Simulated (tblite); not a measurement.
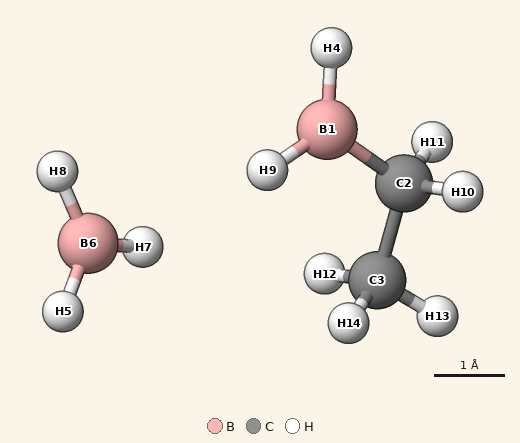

*The structure as given in the input (ball-and-stick view, seen at a tilt; atoms are numbered from 1 in the order of the input).*

Bond lengths as drawn: B–C 1.57 Å, B–H 1.16 to 1.17 Å, C–C 1.53 Å and C–H 1.09 to 1.10 Å.

Saddle-point search of C₂H₁₀B₂

System: C₂H₁₀B₂ (diborane mono Et).
Method: GFN2-xTB saddle search (eigenvector following) and harmonic vibrations, gas phase (tblite 0.8.0).

The run did not end well.

### Input
```
{"job": {"xc": "GFN2-xTB", "basis": "xTB", "kind": "saddle"}, "charge": 0, "multiplicity": 1}
B     -0.306201     1.204097    -0.835326
C     -1.593667     0.393513    -0.454202
C     -1.374326    -0.958889     0.226955
H     -0.372214     2.361724    -0.993288
H      3.385349    -1.210242     0.453779
B      2.818291    -0.243286     0.776048
H      1.780375    -0.315778     1.297412
H      3.303391     0.799468     0.597567
H      0.713177     0.653946    -1.012947
H     -2.112297     0.218846    -1.406770
H     -2.292429     0.982635     0.144599
H     -0.962151    -0.811317     1.222731
H     -2.310059    -1.506731     0.326443
H     -0.677241    -1.567986    -0.343001
```

The first line tells a small driver script what to run in tblite; the rest is the geometry in Å.

Hardware: 1 CPU thread, shared host.

Launch command:
```bash
OMP_NUM_THREADS=1 python <driver script> task.json out
```

### Log
```
step      E/eV     max force
  0    -321.22660   0.0519
  1    -321.22865   0.0792
  2    -321.22963   0.1165
  3    -321.23080   0.1031
  4    -321.23188   0.1404
  5    -321.23020   0.3384
  6    -321.23280   0.0871
  7    -321.23315   0.0581
  8    -321.23317   0.0696
  9    -321.23319   0.1312
 10    -321.23392   0.0475
 11    -321.23379   0.0340
 12    -321.23330   0.0465
 13    -321.23264   0.0410
 14    -321.23093   0.0681
 15    -321.22927   0.0986
 16    -321.23094   0.0612
 17    -321.22943   0.1574
 18    -321.23090   0.0346
 19    -321.23050   0.0459
 20    -321.23018   0.0344
 21    -321.22955   0.0388
 22    -321.22888   0.0526
 23    -321.22844   0.1079
 24    -321.22921   0.0218
 25    -321.22999   0.0635
 26    -321.22947   0.0160
 27    -321.22979   0.0163
 28    -321.23004   0.0202
 29    -321.23024   0.0220
 30    -321.23046   0.0220
 31    -321.23069   0.0212
 32    -321.23102   0.0288
 33    -321.23131   0.0309
 34    -321.23168   0.0201
 35    -321.23258   0.0534
 36    -321.23203   0.0166
 37    -321.23261   0.0158
 38    -321.23360   0.0175
 39    -321.23426   0.0306
 40    -321.23514   0.0372
 41    -321.23609   0.0195
 42    -321.23804   0.0209
 43    -321.23974   0.0172
 44    -321.24217   0.0372
 45    -321.24355   0.0834
 46    -321.24293   0.0250
 47    -321.24415   0.0197
 48    -321.24588   0.0247
 49    -321.24812   0.0324
 50    -321.25050   0.0361
 51    -321.25357   0.0209
 52    -321.25643   0.0763
 53    -321.25456   0.0217
 54    -321.25556   0.0286
 55    -321.25716   0.0216
 56    -321.25919   0.0265
 57    -321.26082   0.0456
 58    -321.26362   0.0391
 59    -321.26925   0.0664
 60    -321.27356   0.1082
 61    -321.27989   0.0386
 62    -321.29018   0.0446
 63    -321.28746   0.0344
 64    -321.28420   0.0305
 65    -321.27845   0.0870
 66    -321.28141   0.0248
 67    -321.27719   0.0304
 68    -321.27310   0.0278
 69    -321.26803   0.0441
 70    -321.26477   0.0857
lowest wavenumbers (cm-1): -52.9 66.2 93.6 121.3 146.2 209.2
```

### Trajectory as extended XYZ (Å, eV, eV/Å), 12 frames, from step=0 to step=70
```
14
Properties=species:S:1:pos:R:3:forces:R:3 step=0 energy=-321.22660
B    -0.3062    1.2041   -0.8353    0.0330   0.0010  -0.0210
C    -1.5937    0.3935   -0.4542    0.0140   0.0180   0.0070
C    -1.3743   -0.9589    0.2270   -0.0020  -0.0010  -0.0040
H    -0.3722    2.3617   -0.9933   -0.0070  -0.0180  -0.0150
H     3.3853   -1.2102    0.4538   -0.0430   0.0250  -0.0110
B     2.8183   -0.2433    0.7760    0.0030  -0.0140  -0.0050
H     1.7804   -0.3158    1.2974    0.0230  -0.0200   0.0420
H     3.3034    0.7995    0.5976    0.0100   0.0160  -0.0010
H     0.7132    0.6539   -1.0129   -0.0140   0.0110   0.0030
H    -2.1123    0.2188   -1.4068    0.0030   0.0090   0.0090
H    -2.2924    0.9826    0.1446   -0.0240   0.0000  -0.0010
H    -0.9622   -0.8113    1.2227    0.0130  -0.0200  -0.0080
H    -2.3101   -1.5067    0.3264   -0.0110   0.0020   0.0030
H    -0.6772   -1.5680   -0.3430    0.0020  -0.0090   0.0020
14
Properties=species:S:1:pos:R:3:forces:R:3 step=6 energy=-321.23280
B    -0.4237    1.2535   -0.9124    0.0480   0.0300  -0.0110
C    -1.6668    0.4054   -0.4708    0.0040   0.0010  -0.0030
C    -1.3825   -0.9538    0.1709    0.0100  -0.0270   0.0240
H    -0.5805    2.3730   -1.2270    0.0230  -0.0830   0.0130
H     3.4521   -1.2939    0.5121   -0.0400   0.0390   0.0030
B     2.9762   -0.2988    0.8921   -0.0280  -0.0510   0.0120
H     1.9845   -0.3198    1.5043    0.0360  -0.0070  -0.0100
H     3.5050    0.7151    0.6789    0.0090   0.0290  -0.0080
H     0.6474    0.7758   -0.9634   -0.0640   0.0430   0.0070
H    -2.2664    0.2455   -1.3767    0.0080  -0.0020   0.0100
H    -2.3231    0.9805    0.1895    0.0070   0.0030   0.0010
H    -0.8495   -0.8242    1.1122   -0.0310  -0.0110  -0.0600
H    -2.3080   -1.4936    0.3754    0.0500   0.0210  -0.0090
H    -0.7646   -1.5647   -0.4852   -0.0320   0.0150   0.0320
14
Properties=species:S:1:pos:R:3:forces:R:3 step=12 energy=-321.23330
B    -0.4878    1.2946   -0.9610    0.0180   0.0090  -0.0030
C    -1.6927    0.4079   -0.4890    0.0080  -0.0050  -0.0020
C    -1.3493   -0.9343    0.1598   -0.0070   0.0020   0.0050
H    -0.7035    2.3706   -1.3720    0.0160  -0.0420   0.0120
H     3.4409   -1.3321    0.4754   -0.0230   0.0260   0.0000
B     3.0119   -0.3544    0.9436   -0.0070  -0.0140  -0.0040
H     2.0622   -0.3980    1.6163    0.0110   0.0000  -0.0030
H     3.5453    0.6635    0.7553   -0.0050   0.0000  -0.0020
H     0.6128    0.8930   -0.9267   -0.0300   0.0170   0.0040
H    -2.3281    0.2236   -1.3642    0.0090  -0.0010   0.0060
H    -2.3338    0.9779    0.1915    0.0050   0.0020   0.0020
H    -0.7713   -0.7796    1.0682   -0.0070  -0.0020  -0.0120
H    -2.2510   -1.4883    0.4195    0.0150   0.0100  -0.0050
H    -0.7555   -1.5445   -0.5167   -0.0030  -0.0030   0.0010
14
Properties=species:S:1:pos:R:3:forces:R:3 step=19 energy=-321.23050
B    -0.5801    1.3525   -1.0688   -0.0130  -0.0060   0.0060
C    -1.7053    0.4207   -0.4969    0.0010  -0.0010  -0.0020
C    -1.2531   -0.8909    0.1479   -0.0040   0.0000   0.0070
H    -0.8833    2.3742   -1.5528    0.0050  -0.0110   0.0050
H     3.4187   -1.3632    0.4375   -0.0270   0.0340   0.0150
B     2.9958   -0.4532    1.0315   -0.0110  -0.0190  -0.0010
H     2.1254   -0.6067    1.7917    0.0240   0.0020  -0.0220
H     3.4556    0.6061    0.8804   -0.0070  -0.0070  -0.0010
H     0.5470    1.0420   -1.0248    0.0060  -0.0030   0.0060
H    -2.4131    0.1937   -1.3036    0.0180   0.0020   0.0160
H    -2.3010    0.9852    0.2296    0.0090  -0.0020  -0.0070
H    -0.5922   -0.6934    0.9894   -0.0170  -0.0040  -0.0210
H    -2.1054   -1.4664    0.5093    0.0220   0.0140  -0.0100
H    -0.7091   -1.5004   -0.5704   -0.0070   0.0000   0.0090
14
Properties=species:S:1:pos:R:3:forces:R:3 step=25 energy=-321.22999
B    -0.6525    1.4016   -1.1521   -0.0010  -0.0030   0.0050
C    -1.6876    0.4271   -0.4900   -0.0050   0.0050   0.0050
C    -1.1295   -0.8580    0.1238    0.0040  -0.0090   0.0030
H    -1.0420    2.3835   -1.6556    0.0050  -0.0040   0.0020
H     3.2573   -1.4236    0.4423   -0.0220   0.0220   0.0160
B     2.9134   -0.5289    1.1055   -0.0300  -0.0190   0.0210
H     2.1527   -0.7040    1.9732    0.0430   0.0080  -0.0460
H     3.3429    0.5365    0.9144   -0.0090  -0.0020   0.0020
H     0.4932    1.1649   -1.1481   -0.0010  -0.0010   0.0030
H    -2.4562    0.1648   -1.2263    0.0140   0.0010   0.0120
H    -2.2356    0.9786    0.2834    0.0110  -0.0050  -0.0130
H    -0.3965   -0.6266    0.8941   -0.0150  -0.0040  -0.0180
H    -1.9225   -1.4559    0.5725    0.0160   0.0060  -0.0090
H    -0.6370   -1.4600   -0.6372   -0.0100   0.0040   0.0160
14
Properties=species:S:1:pos:R:3:forces:R:3 step=31 energy=-321.23069
B    -0.6384    1.3919   -1.1399    0.0050  -0.0010   0.0010
C    -1.6931    0.4208   -0.5045    0.0020  -0.0010   0.0020
C    -1.1521   -0.8501    0.1523    0.0010   0.0000   0.0000
H    -1.0140    2.3598   -1.6797    0.0060  -0.0040   0.0020
H     3.2527   -1.3672    0.3426   -0.0130   0.0160   0.0050
B     2.9291   -0.5248    1.0795   -0.0020   0.0000  -0.0070
H     2.1712   -0.7583    1.9326    0.0040   0.0030  -0.0040
H     3.3774    0.5453    0.9763   -0.0090  -0.0090  -0.0020
H     0.5081    1.1670   -1.0791   -0.0010  -0.0010   0.0030
H    -2.4307    0.1411   -1.2651    0.0050   0.0010   0.0030
H    -2.2736    0.9822    0.2369    0.0040  -0.0020  -0.0020
H    -0.4513   -0.6004    0.9456   -0.0020  -0.0020  -0.0030
H    -1.9577   -1.4453    0.5804    0.0020   0.0010  -0.0010
H    -0.6275   -1.4621   -0.5779   -0.0020   0.0000   0.0030
14
Properties=species:S:1:pos:R:3:forces:R:3 step=38 energy=-321.23360
B    -0.5976    1.3672   -1.1248    0.0030  -0.0020   0.0020
C    -1.6775    0.4145   -0.5044   -0.0040  -0.0040   0.0000
C    -1.1662   -0.8612    0.1671    0.0060   0.0000   0.0010
H    -0.9498    2.3296   -1.6898    0.0060  -0.0030   0.0020
H     3.1744   -1.2792    0.2392   -0.0090   0.0030  -0.0050
B     2.8998   -0.4917    1.0517   -0.0070   0.0020  -0.0010
H     2.1703   -0.7760    1.9140    0.0000   0.0030  -0.0020
H     3.3703    0.5727    1.0152   -0.0050   0.0030  -0.0030
H     0.5451    1.1356   -1.0253    0.0000  -0.0010   0.0040
H    -2.4103    0.1427   -1.2727    0.0130   0.0040   0.0110
H    -2.2579    0.9906    0.2267    0.0100  -0.0090  -0.0080
H    -0.4703   -0.6179    0.9673   -0.0110  -0.0070  -0.0110
H    -1.9871   -1.4398    0.5890    0.0050   0.0020  -0.0010
H    -0.6433   -1.4870   -0.5531   -0.0080   0.0090   0.0110
14
Properties=species:S:1:pos:R:3:forces:R:3 step=44 energy=-321.24217
B    -0.4932    1.3182   -1.0582    0.0050  -0.0040   0.0070
C    -1.6315    0.4000   -0.4916    0.0200   0.0050   0.0040
C    -1.1940   -0.9014    0.1817   -0.0150   0.0000   0.0000
H    -0.7867    2.2907   -1.6396    0.0100  -0.0100   0.0060
H     3.0246   -1.1761    0.1273   -0.0160   0.0210   0.0170
B     2.8120   -0.4053    0.9752   -0.0160  -0.0110   0.0010
H     2.1163   -0.6945    1.8652    0.0190   0.0110  -0.0300
H     3.3161    0.6444    0.9495   -0.0090  -0.0050  -0.0030
H     0.6359    1.0514   -0.8988   -0.0060  -0.0010   0.0060
H    -2.3483    0.1669   -1.2858   -0.0050  -0.0060  -0.0110
H    -2.2117    0.9901    0.2272   -0.0040   0.0140   0.0080
H    -0.5154   -0.6947    1.0051    0.0090   0.0040   0.0130
H    -2.0499   -1.4511    0.5716    0.0010   0.0030  -0.0070
H    -0.6741   -1.5387   -0.5288    0.0070  -0.0190  -0.0100
14
Properties=species:S:1:pos:R:3:forces:R:3 step=50 energy=-321.25050
B    -0.4317    1.3175   -0.9952    0.0110  -0.0050   0.0070
C    -1.5870    0.3776   -0.5041   -0.0080   0.0030   0.0050
C    -1.1668   -0.8908    0.2404    0.0090  -0.0090   0.0010
H    -0.7031    2.2731   -1.6141    0.0140  -0.0080   0.0060
H     2.8377   -1.1224   -0.0185   -0.0100   0.0190   0.0100
B     2.7027   -0.3949    0.8817   -0.0030   0.0000  -0.0140
H     2.0707   -0.7217    1.8041   -0.0020   0.0060  -0.0100
H     3.2299    0.6437    0.8787   -0.0040  -0.0020  -0.0080
H     0.6881    1.0806   -0.7426   -0.0160  -0.0020   0.0050
H    -2.2218    0.0992   -1.3537    0.0220   0.0060   0.0230
H    -2.2499    0.9646    0.1442    0.0200  -0.0140  -0.0180
H    -0.5745   -0.6382    1.1176   -0.0230  -0.0100  -0.0260
H    -2.0351   -1.4635    0.5645    0.0100   0.0030  -0.0060
H    -0.5591   -1.5247   -0.4027   -0.0200   0.0140   0.0230
14
Properties=species:S:1:pos:R:3:forces:R:3 step=57 energy=-321.26082
B    -0.3857    1.3003   -0.9096    0.0070  -0.0060   0.0070
C    -1.5751    0.3617   -0.5063    0.0050  -0.0020   0.0000
C    -1.2095   -0.9260    0.2330   -0.0020  -0.0020   0.0030
H    -0.6128    2.2748   -1.5167    0.0150  -0.0070   0.0060
H     2.7209   -1.1593    0.0050   -0.0110   0.0340   0.0200
B     2.6989   -0.3329    0.8273   -0.0090   0.0090  -0.0060
H     2.0662   -0.4897    1.7944    0.0130   0.0150  -0.0410
H     3.3490    0.6280    0.7075   -0.0290  -0.0280  -0.0030
H     0.7168    1.0424   -0.6044    0.0060  -0.0070   0.0120
H    -2.1594    0.1071   -1.3976    0.0090   0.0020   0.0030
H    -2.2714    0.9396    0.1131    0.0050   0.0000  -0.0010
H    -0.6725   -0.6973    1.1503   -0.0060  -0.0060  -0.0010
H    -2.0987   -1.5005    0.4891   -0.0010   0.0020  -0.0030
H    -0.5667   -1.5483   -0.3850   -0.0020  -0.0040   0.0040
14
Properties=species:S:1:pos:R:3:forces:R:3 step=63 energy=-321.28746
B    -0.2820    1.2594   -0.7834    0.0070  -0.0050   0.0040
C    -1.5177    0.3365   -0.5037    0.0170  -0.0060   0.0060
C    -1.2452   -0.9500    0.2772   -0.0110   0.0010   0.0010
H    -0.4419    2.2661   -1.3595    0.0250  -0.0190   0.0140
H     2.5903   -1.1295   -0.0727   -0.0210   0.0250  -0.0010
B     2.6006   -0.2486    0.6912   -0.0230   0.0070  -0.0190
H     1.9779   -0.3227    1.6732    0.0010   0.0070  -0.0070
H     3.3110    0.6593    0.5203   -0.0140   0.0080  -0.0070
H     0.7947    0.9507   -0.4249    0.0080  -0.0140   0.0090
H    -1.9862    0.0786   -1.4608    0.0100   0.0000  -0.0020
H    -2.2868    0.9144    0.0209    0.0040   0.0080   0.0040
H    -0.8370   -0.7177    1.2576   -0.0060  -0.0060   0.0030
H    -2.1566   -1.5306    0.4141    0.0010   0.0070  -0.0050
H    -0.5212   -1.5660   -0.2495    0.0020  -0.0150   0.0000
14
Properties=species:S:1:pos:R:3:forces:R:3 step=70 energy=-321.26477
B    -0.3844    1.3396   -0.8350   -0.0040  -0.0120   0.0010
C    -1.5521    0.3356   -0.5393   -0.0240  -0.0160  -0.0160
C    -1.2068   -0.8748    0.3311    0.0240  -0.0050   0.0160
H    -0.6090    2.3035   -1.4595    0.0150  -0.0050   0.0060
H     2.6605   -1.0997   -0.2064   -0.0070   0.0450   0.0430
B     2.6741   -0.3828    0.7146   -0.0130   0.0060  -0.0060
H     2.0406   -0.6363    1.6614    0.0280   0.0220  -0.0570
H     3.3647    0.5579    0.7105   -0.0440  -0.0380  -0.0080
H     0.7028    1.1314   -0.4472    0.0100  -0.0130   0.0110
H    -1.9514   -0.0206   -1.4988    0.0300   0.0250   0.0560
H    -2.3927    0.8758   -0.0850    0.0520  -0.0370  -0.0200
H    -0.8739   -0.5488    1.3161   -0.0310  -0.0350  -0.0650
H    -2.0706   -1.5274    0.4583    0.0280   0.0190   0.0060
H    -0.4017   -1.4534   -0.1208   -0.0650   0.0450   0.0330
```

### Outcome

- outcome: not converged
- total energy: −321.2648 eV
- point group: C1
- wall time: 3.8 s
- peak memory: 0.19 GiB

### Diagnosis

The run did not converge. At least one of its steps failed, so the values that rest on that step are not results.

Hardware: one thread of Arm Neoverse V2. The machine was shared with other jobs.
